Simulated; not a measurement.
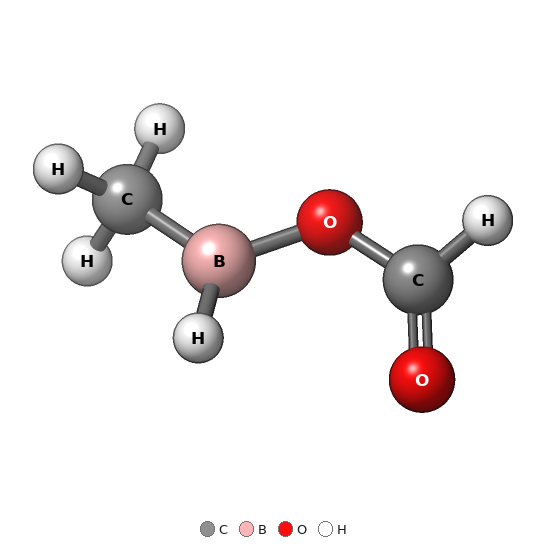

Ball-and-stick drawing of a structure. Double and triple bonds are drawn as two and three sticks.

The geometry was computed by an optimisation with PBE0-D4/def2-TZVP.

Which formula does it have?

C2H5BO2, 10 atoms: 2 carbon, 5 hydrogen, 1 boron and 2 oxygen.

Give the symmetry (Schoenflies symbol).

C1.

The parts below concern this one geometry. Atoms keep their numbers from picture to picture.

**Geometry**

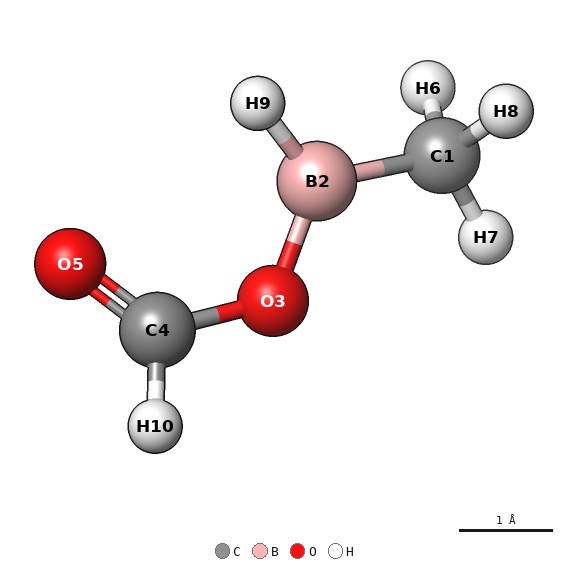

Atoms carry their numbers in the input.

Give the bond lengths.

| bond | length (Å) | order |
| --- | --- | --- |
| C1–B2 | 1.551 | single |
| C1–H6 | 1.097 | single |
| C1–H7 | 1.091 | single |
| C1–H8 | 1.095 | single |
| B2–O3 | 1.382 | single |
| B2–H9 | 1.195 | single |
| O3–C4 | 1.354 | single |
| C4–O5 | 1.188 | double |
| C4–H10 | 1.100 | single |

**Charges**

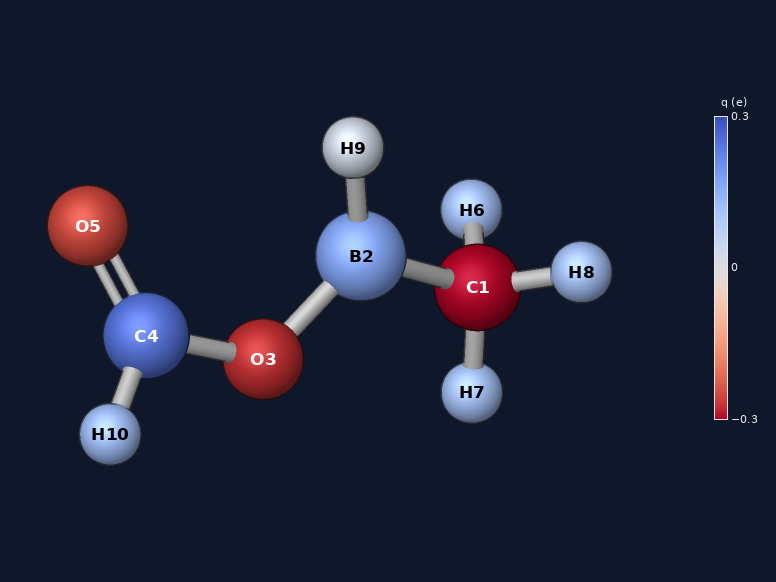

Atoms are coloured by their Mulliken charges. Properties computed with RKS B3LYP-D4/def2-TZVPP.

Which atom carries the highest charge (most positive or least negative)?

C4 (0.24 e).

And the lowest?

C1 (−0.30 e).

Give the Mulliken charges atom by atom.

| atom | value (e) |
| --- | --- |
| C1 | −0.30 |
| B2 | 0.16 |
| O3 | −0.27 |
| C4 | 0.24 |
| O5 | −0.25 |
| H6 | 0.10 |
| H7 | 0.10 |
| H8 | 0.10 |
| H9 | 0.02 |
| H10 | 0.11 |

**Electronic properties**

Method: RKS BHLYP-D4/def2-TZVPP.

Estimate the dispersion correction.

−15.8 kJ/mol.

Estimate the HOMO–LUMO gap.

10.30 eV.

What is the HOMO energy (Kohn–Sham orbital)?

−10.19 eV.

**Vibrations**

Harmonic vibrations computed with RKS PBE0-D4/def2-TZVP at a stationary point of the same level.

List the wavenumbers.

24 modes: 79, 100, 189, 222, 373, 650, 746, 779, 982, 1041, 1043, 1063, 1195, 1280, 1345, 1410, 1448, 1456, 1855, 2636, 3037, 3055, 3094, 3144 cm⁻¹.

Mulliken values depend strongly on the basis set and can even reverse the polarity of a bond.

Wall times with 10 atoms in the input: BHLYP-D4/def2-TZVPP single point, 2.5 s; B3LYP-D4/def2-TZVPP single point, 3.6 s; PBE0-D4/def2-TZVP relaxation, 38 s; PBE0-D4/def2-TZVP vibrational analysis, 1.9 min. They ran on 2 threads of Intel Xeon Platinum 8488C. Launch command: `dft run in.yaml --threads 2 --pin off --events-out ev --progress --plain --max-ram 4352MiB`. The times give a sense of scale, and aren't a controlled comparison. The hosts were shared, so the times are rough. The program was a development build.
